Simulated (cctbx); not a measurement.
# Bonding in the diffraction of MgS

MgS, cubic, space group Fm3̄m (No. 225); a = 5.227 Å. Static structure factors of the conventional cell, from a density by PBE in GPAW (a 450 eV cutoff and 6 × 6 × 6 k-points), are set against those of free spherical atoms at the same places. The cell and the atoms were relaxed with PBE first.

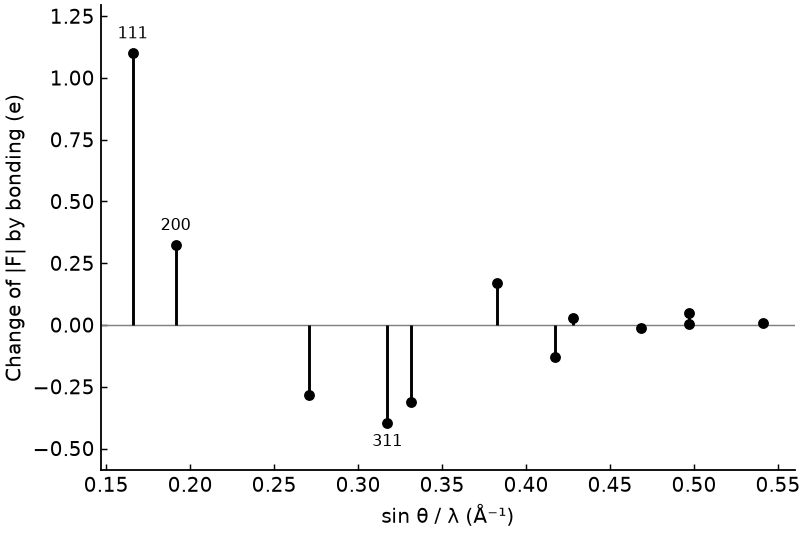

Among the reflections shown the largest change is on 111: |F| goes from 11.43 to 12.53 e, a change of +9.6 %. Past 0.33 Å⁻¹ no reflection shown changes by more than 0.32 e. The outer electrons, which bonding moves, are spread out in space, so they scatter to low angles; the compact cores rule the rest.

```
reflection  d (Å)  free atoms (e)  crystal (e)  change (e)
       111  3.018           11.43        12.53       1.101
       200  2.614           80.88        81.20       0.325
       220  1.848           69.35        69.07      −0.282
       311  1.576            6.39         6.00      −0.396
       222  1.509           62.52        62.21      −0.313
       400  1.307           57.62        57.79       0.172
       331  1.199            6.91         6.78      −0.130
       420  1.169           53.73        53.75       0.027
```

Values given without a source come from calculations.

Wall times in the study that this comes from, which may hold more runs than are used here (MgS), on shared hosts:

| program | run | level | atoms | k-mesh | cutoff | hardware | wall time |
| --- | --- | --- | --- | --- | --- | --- | --- |
| GPAW | SCF and density | PBE | 2 | 6×6×6 | 450 eV | 4 MPI ranks of Intel Xeon Platinum 8488C (Sapphire Rapids) | 4.7 s |
| cctbx | structure factors | – | – | – | – | 1 thread of Intel Xeon Platinum 8488C (Sapphire Rapids) | 0.23 s |

Each time is that of one step. Some steps read the files of earlier runs, which need not all be listed here.
